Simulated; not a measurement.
Run report: C₃H₈Ga, geometry relaxation (part 2 of 3)

Continued. System: C₃H₈Ga, multiplicity 2. Method: UKS PBE0-D4/def2-TZVP.

Geometry of the input (Å):
```
C  -0.8490  -1.7591  1.4139
Ga -0.6595  -0.0028  0.5356
C  -1.4968  0.1866  -1.2559
C  -0.2835  1.5885  1.6481
H  -0.5262  -1.9688  2.4335
H  -1.3701  -2.6057  0.9670
H  -1.0837  1.0246  -1.8236
H  -1.3981  -0.7201  -1.8591
H  -2.5679  0.3780  -1.1400
H  0.1527  2.3977  1.0566
H  -1.2054  1.9731  2.0938
H  0.4043  1.3517  2.4630
```

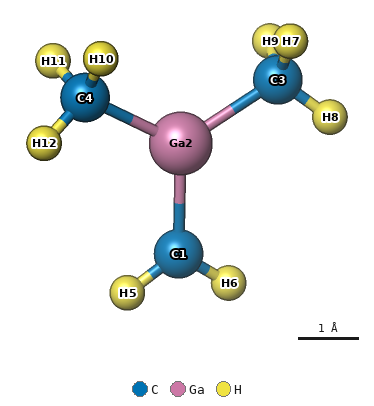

*The geometry at step 14 of the log (ball-and-stick view, seen at a tilt; atoms are numbered from 1 in the order of the input).*

## Trajectory as extended XYZ, continued
```
12
Properties=species:S:1:pos:R:3:forces:R:3 step=4 energy=-55608.51615
C    -0.8659   -1.7449    1.4290    0.0280  -0.0223  -0.0038
Ga   -0.8908    0.0178    0.6041   -0.0629   0.0376  -0.0077
C    -1.5368    0.1951   -1.2527   -0.0050  -0.0097  -0.0025
C    -0.2977    1.5781    1.6554    0.0030  -0.0008   0.0098
H    -0.5090   -1.9336    2.4398   -0.0127   0.0070  -0.0009
H    -1.1895   -2.6512    0.9202   -0.0066   0.0052   0.0041
H    -1.0083    0.9910   -1.7813   -0.0002   0.0146  -0.0076
H    -1.4112   -0.7359   -1.8091   -0.0184   0.0007  -0.0055
H    -2.6031    0.4488   -1.2695    0.0565  -0.0186   0.0343
H     0.1834    2.3232    1.0190    0.0041   0.0218  -0.0067
H    -1.1541    2.0661    2.1342    0.0218  -0.0421  -0.0286
H     0.4000    1.2891    2.4437   -0.0075   0.0067   0.0150
12
Properties=species:S:1:pos:R:3:forces:R:3 step=5 energy=-55608.51735
C    -0.8604   -1.7425    1.4241    0.0003  -0.0071   0.0076
Ga   -0.8805    0.0198    0.5979    0.0017   0.0012  -0.0010
C    -1.5321    0.1928   -1.2545   -0.0079   0.0008  -0.0057
C    -0.2923    1.5771    1.6542   -0.0031   0.0042   0.0096
H    -0.5197   -1.9270    2.4410   -0.0002  -0.0012   0.0027
H    -1.1878   -2.6486    0.9178    0.0011  -0.0002  -0.0014
H    -1.0133    0.9877   -1.7937    0.0052   0.0077  -0.0033
H    -1.4240   -0.7396   -1.8116   -0.0002  -0.0045  -0.0025
H    -2.5965    0.4490   -1.2472   -0.0004   0.0016   0.0036
H     0.1908    2.3309    1.0292    0.0018   0.0027  -0.0052
H    -1.1604    2.0534    2.1216   -0.0001  -0.0037  -0.0059
H     0.3931    1.2907    2.4540    0.0019  -0.0015   0.0015
12
Properties=species:S:1:pos:R:3:forces:R:3 step=6 energy=-55608.51743
C    -0.8578   -1.7440    1.4252    0.0002  -0.0003  -0.0004
Ga   -0.8789    0.0182    0.5971    0.0001  -0.0019   0.0010
C    -1.5331    0.1940   -1.2549   -0.0003   0.0001  -0.0008
C    -0.2925    1.5763    1.6537   -0.0007   0.0002   0.0001
H    -0.5207   -1.9268    2.4438   -0.0003   0.0010  -0.0001
H    -1.1809   -2.6512    0.9183    0.0006  -0.0002  -0.0005
H    -1.0112    0.9867   -1.7949    0.0006   0.0000   0.0018
H    -1.4314   -0.7388   -1.8127   -0.0009   0.0001  -0.0002
H    -2.5961    0.4562   -1.2446    0.0013   0.0010   0.0019
H     0.1947    2.3282    1.0294    0.0002  -0.0002  -0.0009
H    -1.1632    2.0542    2.1146   -0.0006   0.0002  -0.0018
H     0.3881    1.2906    2.4579   -0.0002  -0.0001   0.0000
12
Properties=species:S:1:pos:R:3:forces:R:3 step=7 energy=-55608.51747
C    -0.8543   -1.7459    1.4257    0.0024   0.0090  -0.0035
Ga   -0.8777    0.0161    0.5965   -0.0008  -0.0049   0.0029
C    -1.5346    0.1952   -1.2545    0.0026  -0.0013   0.0012
C    -0.2934    1.5754    1.6529   -0.0011  -0.0012  -0.0032
H    -0.5218   -1.9263    2.4463   -0.0006   0.0002  -0.0023
H    -1.1707   -2.6547    0.9176   -0.0012  -0.0036  -0.0007
H    -1.0070    0.9839   -1.7954   -0.0030  -0.0054   0.0031
H    -1.4425   -0.7384   -1.8128   -0.0007   0.0050   0.0020
H    -2.5952    0.4671   -1.2407    0.0033   0.0007  -0.0004
H     0.2005    2.3237    1.0293   -0.0006  -0.0028   0.0030
H    -1.1667    2.0571    2.1046    0.0015   0.0020   0.0002
H     0.3801    1.2904    2.4633   -0.0019   0.0023  -0.0023
12
Properties=species:S:1:pos:R:3:forces:R:3 step=8 energy=-55608.51751
C    -0.8502   -1.7480    1.4254    0.0005   0.0054  -0.0065
Ga   -0.8773    0.0141    0.5967   -0.0007  -0.0044   0.0024
C    -1.5361    0.1963   -1.2533    0.0033  -0.0023   0.0018
C    -0.2950    1.5748    1.6522   -0.0006  -0.0016  -0.0033
H    -0.5209   -1.9268    2.4473    0.0002  -0.0003  -0.0026
H    -1.1613   -2.6583    0.9163    0.0000   0.0015   0.0017
H    -1.0018    0.9798   -1.7953   -0.0048  -0.0069   0.0028
H    -1.4541   -0.7383   -1.8115   -0.0011   0.0066   0.0033
H    -2.5939    0.4789   -1.2372    0.0046   0.0002  -0.0021
H     0.2068    2.3184    1.0291   -0.0019  -0.0039   0.0048
H    -1.1703    2.0621    2.0942    0.0042   0.0021   0.0006
H     0.3711    1.2907    2.4691   -0.0036   0.0035  -0.0028
12
Properties=species:S:1:pos:R:3:forces:R:3 step=9 energy=-55608.51757
C    -0.8429   -1.7516    1.4239   -0.0003  -0.0051  -0.0091
Ga   -0.8775    0.0114    0.5978    0.0001  -0.0028   0.0004
C    -1.5389    0.1975   -1.2508   -0.0039  -0.0022  -0.0036
C    -0.2986    1.5745    1.6517   -0.0014   0.0044   0.0036
H    -0.5143   -1.9295    2.4462    0.0000  -0.0011  -0.0023
H    -1.1475   -2.6634    0.9131    0.0017   0.0117   0.0062
H    -0.9913    0.9699   -1.7961   -0.0091  -0.0115   0.0039
H    -1.4760   -0.7399   -1.8073   -0.0013   0.0144   0.0085
H    -2.5912    0.5010   -1.2319    0.0150  -0.0029  -0.0048
H     0.2191    2.3086    1.0298   -0.0062  -0.0086   0.0105
H    -1.1768    2.0734    2.0754    0.0152  -0.0028  -0.0036
H     0.3529    1.2920    2.4811   -0.0098   0.0063  -0.0097
12
Properties=species:S:1:pos:R:3:forces:R:3 step=10 energy=-55608.51756 accepted=F
C    -0.8337   -1.7541    1.4210   -0.0221  -0.0057  -0.0020
Ga   -0.8772    0.0103    0.5986    0.0022   0.0009  -0.0032
C    -1.5409    0.1978   -1.2493   -0.0118  -0.0012  -0.0086
C    -0.3016    1.5748    1.6525   -0.0028   0.0111   0.0094
H    -0.5067   -1.9326    2.4436    0.0076  -0.0013  -0.0050
H    -1.1463   -2.6645    0.9123    0.0107   0.0122   0.0040
H    -0.9846    0.9621   -1.7976   -0.0120  -0.0150   0.0067
H    -1.4890   -0.7420   -1.8030   -0.0020   0.0198   0.0107
H    -2.5897    0.5142   -1.2311    0.0284  -0.0072  -0.0022
H     0.2264    2.3026    1.0314   -0.0088  -0.0108   0.0140
H    -1.1807    2.0819    2.0653    0.0240  -0.0107  -0.0097
H     0.3409    1.2929    2.4893   -0.0133   0.0078  -0.0142
12
Properties=species:S:1:pos:R:3:forces:R:3 step=11 energy=-55608.51763
C    -0.8421   -1.7515    1.4229    0.0055  -0.0048  -0.0053
Ga   -0.8783    0.0119    0.5985   -0.0035   0.0015   0.0006
C    -1.5395    0.1970   -1.2501   -0.0046  -0.0013  -0.0040
C    -0.2999    1.5750    1.6526   -0.0010   0.0043   0.0046
H    -0.5082   -1.9314    2.4431   -0.0017  -0.0002  -0.0011
H    -1.1484   -2.6625    0.9118   -0.0011   0.0065   0.0034
H    -0.9890    0.9656   -1.7974   -0.0042  -0.0061   0.0023
H    -1.4800   -0.7417   -1.8042   -0.0008   0.0074   0.0048
H    -2.5905    0.5048   -1.2332    0.0108  -0.0020  -0.0009
H     0.2218    2.3066    1.0315   -0.0030  -0.0044   0.0053
H    -1.1773    2.0776    2.0731    0.0090  -0.0037  -0.0044
H     0.3483    1.2923    2.4843   -0.0054   0.0028  -0.0054
12
Properties=species:S:1:pos:R:3:forces:R:3 step=12 energy=-55608.51773
C    -0.8296   -1.7551    1.4182    0.0048  -0.0061   0.0041
Ga   -0.8801    0.0108    0.6010   -0.0038   0.0069  -0.0015
C    -1.5442    0.1972   -1.2464   -0.0207   0.0049  -0.0208
C    -0.3065    1.5758    1.6547   -0.0022   0.0232   0.0187
H    -0.4857   -1.9386    2.4345   -0.0022   0.0013  -0.0028
H    -1.1391   -2.6645    0.9066   -0.0009   0.0012   0.0000
H    -0.9728    0.9447   -1.8025   -0.0107  -0.0151   0.0097
H    -1.5126   -0.7480   -1.7924   -0.0013   0.0188   0.0101
H    -2.5860    0.5368   -1.2311    0.0336  -0.0102   0.0022
H     0.2416    2.2922    1.0374   -0.0097  -0.0124   0.0136
H    -1.1857    2.0987    2.0478    0.0261  -0.0183  -0.0157
H     0.3178    1.2937    2.5050   -0.0130   0.0056  -0.0177
12
Properties=species:S:1:pos:R:3:forces:R:3 step=13 energy=-55608.51778
C    -0.8234   -1.7551    1.4143   -0.0013  -0.0005   0.0242
Ga   -0.8802    0.0122    0.6016    0.0027   0.0082  -0.0030
C    -1.5457    0.1961   -1.2450   -0.0192   0.0079  -0.0221
C    -0.3087    1.5768    1.6564   -0.0015   0.0224   0.0194
H    -0.4764   -1.9413    2.4291    0.0001   0.0025  -0.0082
H    -1.1403   -2.6620    0.9037    0.0000  -0.0117  -0.0084
H    -0.9686    0.9345   -1.8069   -0.0022  -0.0066   0.0081
H    -1.5238   -0.7520   -1.7857   -0.0001   0.0054   0.0039
H    -2.5837    0.5457   -1.2312    0.0188  -0.0054   0.0056
H     0.2490    2.2887    1.0431   -0.0045  -0.0073   0.0039
H    -1.1876    2.1061    2.0403    0.0119  -0.0140  -0.0136
H     0.3062    1.2941    2.5130   -0.0047  -0.0010  -0.0099
12
Properties=species:S:1:pos:R:3:forces:R:3 step=14 energy=-55608.51786
C    -0.8216   -1.7556    1.4140    0.0043  -0.0010   0.0156
Ga   -0.8799    0.0119    0.6014    0.0020   0.0031  -0.0010
C    -1.5471    0.1963   -1.2445   -0.0144   0.0052  -0.0185
C    -0.3097    1.5768    1.6566    0.0001   0.0178   0.0164
H    -0.4734   -1.9417    2.4284   -0.0017   0.0024  -0.0051
H    -1.1335   -2.6634    0.9017   -0.0019  -0.0084  -0.0054
H    -0.9651    0.9290   -1.8088   -0.0022  -0.0055   0.0065
H    -1.5338   -0.7529   -1.7832    0.0004   0.0056   0.0039
H    -2.5819    0.5545   -1.2287    0.0131  -0.0031   0.0032
H     0.2550    2.2852    1.0457   -0.0043  -0.0068   0.0036
H    -1.1898    2.1096    2.0320    0.0092  -0.0092  -0.0097
H     0.2978    1.2939    2.5183   -0.0046  -0.0001  -0.0094
12
Properties=species:S:1:pos:R:3:forces:R:3 step=15 energy=-55608.51797
C    -0.8109   -1.7581    1.4113    0.0059  -0.0009  -0.0021
Ga   -0.8782    0.0108    0.6011    0.0014  -0.0097   0.0037
C    -1.5520    0.1972   -1.2424   -0.0109  -0.0015  -0.0212
C    -0.3139    1.5768    1.6574    0.0047   0.0173   0.0188
H    -0.4619   -1.9440    2.4253   -0.0016   0.0017   0.0008
H    -1.1142   -2.6673    0.8957   -0.0019  -0.0004   0.0007
H    -0.9527    0.9093   -1.8155   -0.0105  -0.0122   0.0089
H    -1.5687   -0.7565   -1.7739    0.0012   0.0215   0.0102
H    -2.5759    0.5855   -1.2214    0.0171  -0.0039  -0.0035
H     0.2753    2.2727    1.0546   -0.0109  -0.0134   0.0117
H    -1.1978    2.1234    2.0035    0.0183  -0.0064  -0.0065
H     0.2678    1.2937    2.5372   -0.0128   0.0080  -0.0216
12
Properties=species:S:1:pos:R:3:forces:R:3 step=16 energy=-55608.51803
C    -0.8075   -1.7593    1.4110    0.0002  -0.0030  -0.0091
Ga   -0.8783    0.0097    0.6011    0.0017  -0.0080   0.0029
C    -1.5532    0.1980   -1.2419   -0.0082  -0.0047  -0.0112
C    -0.3153    1.5765    1.6573    0.0012   0.0088   0.0129
H    -0.4595   -1.9444    2.4254    0.0003   0.0014   0.0022
H    -1.1095   -2.6691    0.8954    0.0008   0.0048   0.0036
H    -0.9498    0.9054   -1.8161   -0.0067  -0.0077   0.0058
H    -1.5766   -0.7559   -1.7722    0.0007   0.0155   0.0061
H    -2.5743    0.5933   -1.2203    0.0120  -0.0022  -0.0033
H     0.2793    2.2689    1.0560   -0.0069  -0.0084   0.0072
H    -1.1992    2.1267    1.9967    0.0129  -0.0027  -0.0036
H     0.2608    1.2938    2.5405   -0.0080   0.0064  -0.0135
12
Properties=species:S:1:pos:R:3:forces:R:3 step=17 energy=-55608.51725 accepted=F
C    -0.7830   -1.7659    1.4019    0.0585   0.0077   0.0283
Ga   -0.8842    0.0076    0.6064   -0.0184   0.0135   0.0096
C    -1.5668    0.1989   -1.2336   -0.0393   0.0328  -0.0782
C    -0.3329    1.5784    1.6632   -0.0005   0.0791   0.0396
H    -0.3987   -1.9592    2.4027   -0.0270   0.0136  -0.0236
H    -1.0782   -2.6737    0.8811   -0.0207  -0.0249  -0.0094
H    -0.9139    0.8445   -1.8317   -0.0567  -0.0586   0.0527
H    -1.6631   -0.7658   -1.7387    0.0008   0.0679   0.0213
H    -2.5561    0.6744   -1.2192    0.0957  -0.0477   0.0000
H     0.3288    2.2292    1.0813   -0.0471  -0.0468   0.0486
H    -1.2122    2.1782    1.9313    0.0830  -0.0611  -0.0303
H     0.1772    1.2970    2.5883   -0.0283   0.0245  -0.0584
12
Properties=species:S:1:pos:R:3:forces:R:3 step=18 energy=-55608.51810
C    -0.7984   -1.7625    1.4081    0.0055   0.0111   0.0039
Ga   -0.8817    0.0080    0.6033   -0.0018   0.0007  -0.0009
C    -1.5580    0.1985   -1.2394    0.0167  -0.0050   0.0182
C    -0.3211    1.5767    1.6590    0.0054  -0.0184  -0.0127
H    -0.4441   -1.9475    2.4202    0.0005  -0.0003   0.0041
H    -1.0989   -2.6722    0.8927   -0.0045  -0.0115  -0.0068
H    -0.9392    0.8888   -1.8167    0.0128   0.0129  -0.0114
H    -1.6013   -0.7561   -1.7651   -0.0005  -0.0167  -0.0063
H    -2.5683    0.6170   -1.2213   -0.0276   0.0116   0.0030
H     0.2918    2.2548    1.0611    0.0100   0.0094  -0.0085
H    -1.2013    2.1422    1.9781   -0.0237   0.0120   0.0060
H     0.2375    1.2959    2.5528    0.0071  -0.0057   0.0114
12
Properties=species:S:1:pos:R:3:forces:R:3 step=19 energy=-55608.51776 accepted=F
C    -0.7695   -1.7678    1.3968   -0.0400   0.0220   0.0448
Ga   -0.8844    0.0068    0.6059    0.0279  -0.0071  -0.0107
C    -1.5668    0.1985   -1.2343   -0.0156   0.0192  -0.0275
C    -0.3310    1.5775    1.6625    0.0020   0.0326   0.0162
H    -0.4196   -1.9533    2.4108    0.0151  -0.0018  -0.0128
H    -1.0808   -2.6756    0.8849    0.0117  -0.0210  -0.0190
H    -0.9183    0.8526   -1.8248   -0.0247  -0.0246   0.0173
H    -1.6555   -0.7617   -1.7471    0.0023   0.0316   0.0180
H    -2.5574    0.6658   -1.2173    0.0316  -0.0158  -0.0055
H     0.3221    2.2311    1.0762   -0.0242  -0.0249   0.0269
H    -1.2099    2.1713    1.9369    0.0340  -0.0209  -0.0100
H     0.1878    1.2984    2.5825   -0.0201   0.0109  -0.0376
12
Properties=species:S:1:pos:R:3:forces:R:3 step=20 energy=-55608.51821
C    -0.7900   -1.7652    1.4065    0.0079  -0.0173  -0.0122
Ga   -0.8810    0.0056    0.6036   -0.0129   0.0049   0.0027
C    -1.5621    0.2000   -1.2370    0.0001   0.0041   0.0025
C    -0.3258    1.5762    1.6592   -0.0030  -0.0017  -0.0054
H    -0.4328   -1.9496    2.4180   -0.0042  -0.0002  -0.0003
H    -1.0835   -2.6771    0.8888    0.0016   0.0167   0.0109
H    -0.9288    0.8729   -1.8204   -0.0011  -0.0004  -0.0018
H    -1.6290   -0.7566   -1.7574   -0.0018  -0.0020  -0.0016
H    -2.5629    0.6434   -1.2174    0.0073  -0.0032   0.0018
H     0.3067    2.2425    1.0675    0.0024   0.0034  -0.0006
H    -1.2066    2.1547    1.9554    0.0019  -0.0035  -0.0021
H     0.2127    1.2968    2.5660    0.0018  -0.0008   0.0060
12
Properties=species:S:1:pos:R:3:forces:R:3 step=21 energy=-55608.51804 accepted=F
C    -0.7727   -1.7693    1.4016    0.0009  -0.0088  -0.0076
Ga   -0.8860    0.0037    0.6062    0.0102   0.0007  -0.0022
C    -1.5695    0.2017   -1.2330   -0.0294   0.0091  -0.0399
C    -0.3341    1.5759    1.6608   -0.0024   0.0408   0.0264
H    -0.4099   -1.9539    2.4110   -0.0030   0.0012  -0.0014
H    -1.0604   -2.6818    0.8822    0.0005   0.0096   0.0062
H    -0.9108    0.8427   -1.8275   -0.0356  -0.0343   0.0280
H    -1.6764   -0.7590   -1.7425    0.0025   0.0507   0.0203
H    -2.5524    0.6871   -1.2141    0.0576  -0.0292  -0.0072
H     0.3328    2.2209    1.0801   -0.0313  -0.0286   0.0306
H    -1.2133    2.1780    1.9184    0.0540  -0.0296  -0.0111
H     0.1695    1.2977    2.5897   -0.0241   0.0183  -0.0421
12
Properties=species:S:1:pos:R:3:forces:R:3 step=22 energy=-55608.51827
C    -0.7802   -1.7667    1.4033   -0.0071   0.0052   0.0037
Ga   -0.8802    0.0051    0.6033   -0.0013   0.0028   0.0017
C    -1.5643    0.2006   -1.2358   -0.0011  -0.0028  -0.0053
C    -0.3284    1.5761    1.6598    0.0012   0.0032   0.0040
H    -0.4257   -1.9512    2.4156    0.0034   0.0012  -0.0024
H    -1.0792   -2.6772    0.8878    0.0023  -0.0053  -0.0040
H    -0.9238    0.8621   -1.8249   -0.0034  -0.0046   0.0041
H    -1.6458   -0.7576   -1.7515   -0.0004   0.0051   0.0001
H    -2.5588    0.6577   -1.2152    0.0056  -0.0017   0.0007
H     0.3160    2.2363    1.0737   -0.0025  -0.0027   0.0030
H    -1.2094    2.1614    1.9420    0.0050  -0.0030  -0.0026
H     0.1967    1.2969    2.5747   -0.0018   0.0024  -0.0032
12
Properties=species:S:1:pos:R:3:forces:R:3 step=23 energy=-55608.51832
C    -0.7741   -1.7683    1.4008    0.0052   0.0174   0.0128
Ga   -0.8837    0.0047    0.6052    0.0016   0.0017  -0.0001
C    -1.5683    0.2006   -1.2338   -0.0023   0.0028  -0.0121
C    -0.3329    1.5765    1.6615    0.0051   0.0128   0.0063
H    -0.4118   -1.9538    2.4102   -0.0003   0.0013  -0.0016
H    -1.0686   -2.6788    0.8838   -0.0053  -0.0183  -0.0114
H    -0.9150    0.8462   -1.8272   -0.0107  -0.0118   0.0086
H    -1.6682   -0.7591   -1.7441    0.0008   0.0144   0.0059
H    -2.5534    0.6780   -1.2154    0.0117  -0.0058  -0.0007
H     0.3285    2.2250    1.0801   -0.0113  -0.0115   0.0131
H    -1.2112    2.1746    1.9252    0.0136  -0.0090  -0.0045
H     0.1756    1.2981    2.5865   -0.0082   0.0060  -0.0161
```

Cost: the PBE0-D4/def2-TZVP relaxation behind this (12 atoms in its input) took 84 s of wall time on one NVIDIA H100 GPU, with 4 threads of AMD EPYC 7R13. The command was `dft run in.yaml --threads 4 --pin off --events-out ev --progress --plain --max-ram 66560MiB --backend cuda --devices 0, --max-vram 37GiB`. The host and GPU were shared, so the time is rough. The program was a development build.
